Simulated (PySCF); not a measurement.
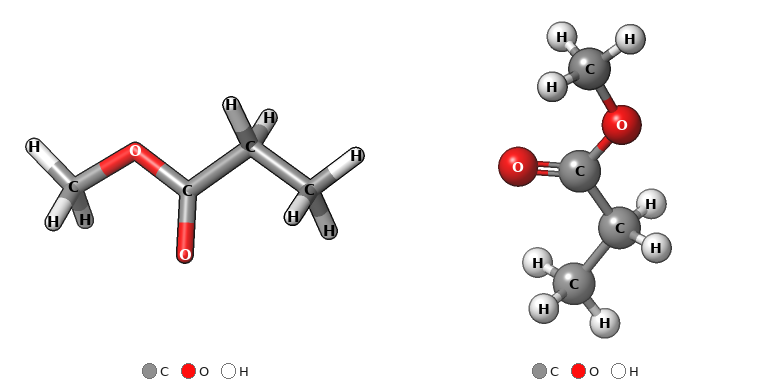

The same structure drawn twice, from different directions.

Question: What is the molecular formula?

Answer: C₄H₈O₂, 14 atoms: 4 carbon, 8 hydrogen and 2 oxygen.

Question: Give a SMILES string for it.

Answer: CCC(=O)OC

The parts below concern this one geometry. Atoms keep their numbers from picture to picture. Computed geometry: PBE0-D3(BJ)/def2-SVP optimisation. No frequency run is at hand to confirm it as a minimum.

**Geometry**

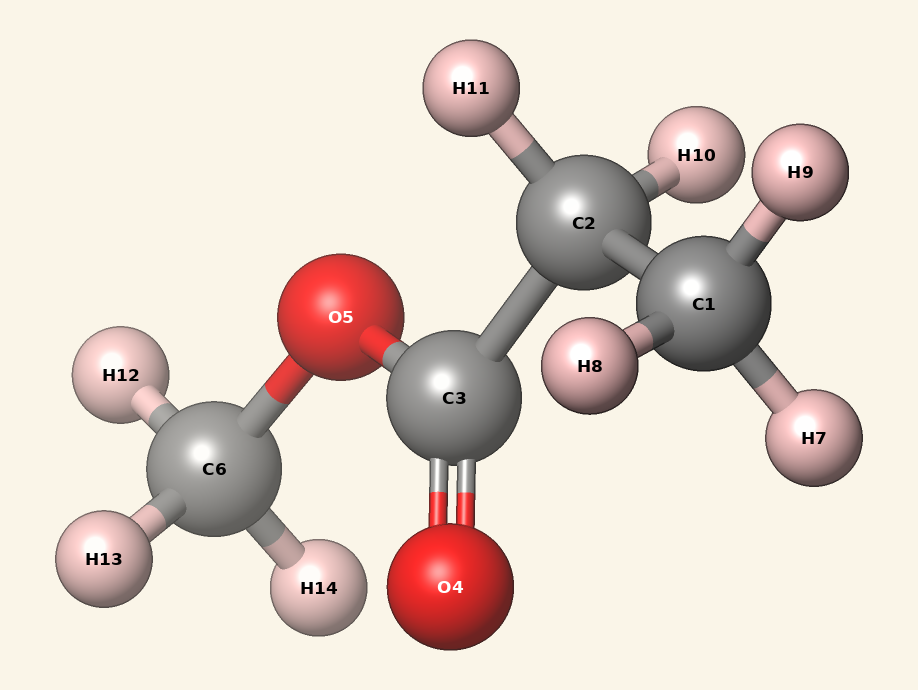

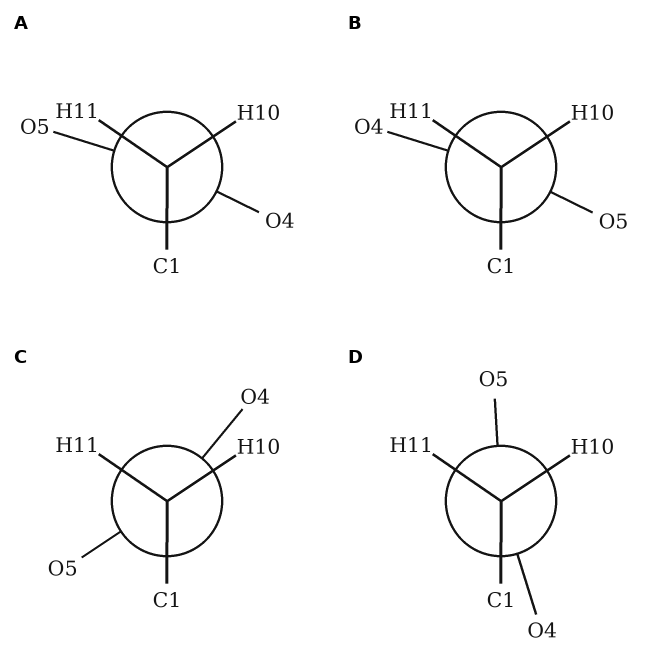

Depth is shown by fading: the farther an atom, the more it takes the colour of the background. Bonds that would overlap in a projection are set slightly apart. No frequency run is at hand to confirm it as a minimum.

Question: Which Newman projection shows the view along C2–C3, with C2 in front?

Answer: D. The torsion angle C1–C2–C3–O5 is 176°, antiperiplanar (anti).

**Levels of theory compared**

No frequency run is at hand to confirm it as a minimum. Program: PySCF 2.14.0.

Compare dipole (D), HOMO–LUMO gap (eV) at these levels: PBE0/IGLO-III; PBE0/aug-cc-pVDZ; PBE0/cc-pVDZ; PBE0/cc-pVTZ; PBE0/pcSseg-0; PBE0/pcSseg-2.

| level | dipole (D) | HOMO–LUMO gap (eV) |
| --- | --- | --- |
| PBE0/IGLO-III | 1.79 | 8.32 |
| PBE0/aug-cc-pVDZ | 1.79 | 7.87 |
| PBE0/cc-pVDZ | 1.66 | 8.39 |
| PBE0/cc-pVTZ | 1.75 | 8.37 |
| PBE0/pcSseg-0 | 1.63 | 8.42 |
| PBE0/pcSseg-2 | 1.81 | 8.32 |

**NMR shielding**

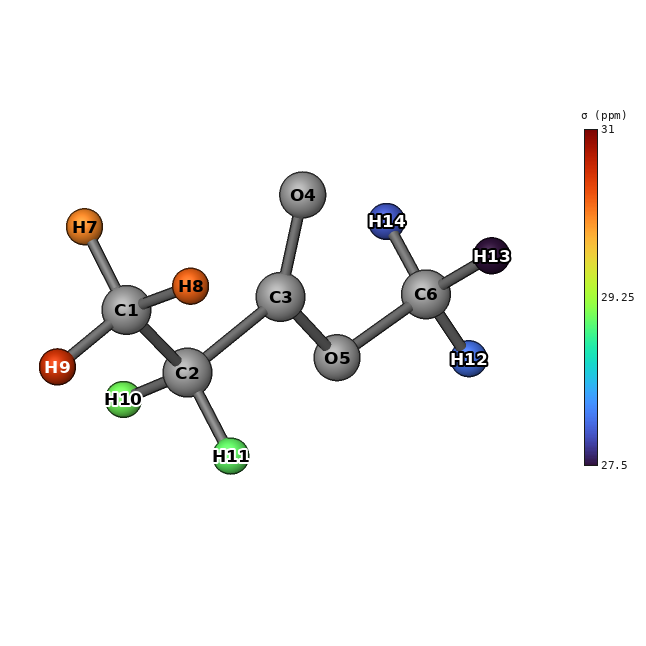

Atoms are coloured by their isotropic NMR shieldings (H only, the others grey). No frequency run is at hand to confirm it as a minimum. Level of theory: GIAO PBE0/cc-pVTZ NMR shielding, non-relativistic, gas phase (PySCF 2.14.0).

Give the isotropic NMR shieldings of the H atoms atom by atom.

```csv
atom,σ (ppm)
H7,30.07
H8,30.24
H9,30.53
H10,29.06
H11,29.02
H12,28.00
H13,27.50
H14,27.86
```

**Charges**

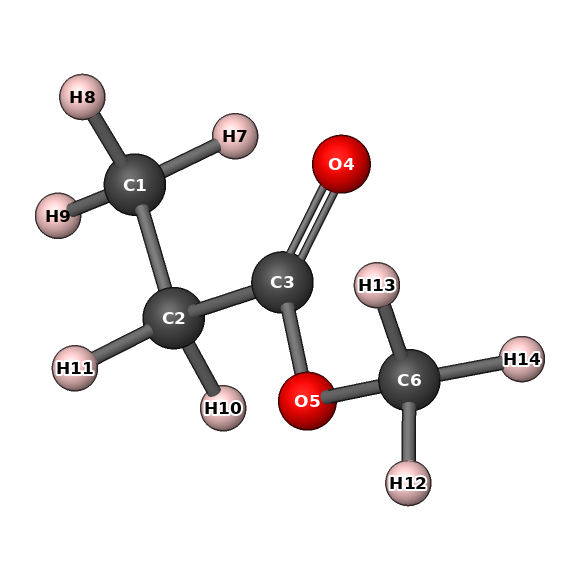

The questions are on Mulliken charges. No frequency run is at hand to confirm it as a minimum. Method: PBE0/cc-pVDZ, gas phase (PySCF 2.14.0).

List the Mulliken charges.

```json
{"atom": "C1", "value (e)": "−0.07"}
{"atom": "C2", "value (e)": "−0.12"}
{"atom": "C3", "value (e)": "0.22"}
{"atom": "O4", "value (e)": "−0.26"}
{"atom": "O5", "value (e)": "−0.28"}
{"atom": "C6", "value (e)": "0.06"}
{"atom": "H7", "value (e)": "0.06"}
{"atom": "H8", "value (e)": "0.06"}
{"atom": "H9", "value (e)": "0.04"}
{"atom": "H10", "value (e)": "0.07"}
{"atom": "H11", "value (e)": "0.07"}
{"atom": "H12", "value (e)": "0.06"}
{"atom": "H13", "value (e)": "0.06"}
{"atom": "H14", "value (e)": "0.06"}
```

Mulliken values depend strongly on the basis set and can even reverse the polarity of a bond.

Wall times with 14 atoms in the input: PBE0/pcSseg-0 NMR shielding, 14 s; PBE0/cc-pVDZ NMR shielding, 22 s; PBE0/aug-cc-pVDZ NMR shielding, 54 s; PBE0/IGLO-III NMR shielding, 78 s; PBE0/cc-pVTZ NMR shielding, 79 s; PBE0/pcSseg-2 NMR shielding, 93 s; PBE0-D3(BJ)/def2-SVP geometry optimisation, 98 s. They ran on one thread (processor not recorded). This isn't a like-for-like benchmark.
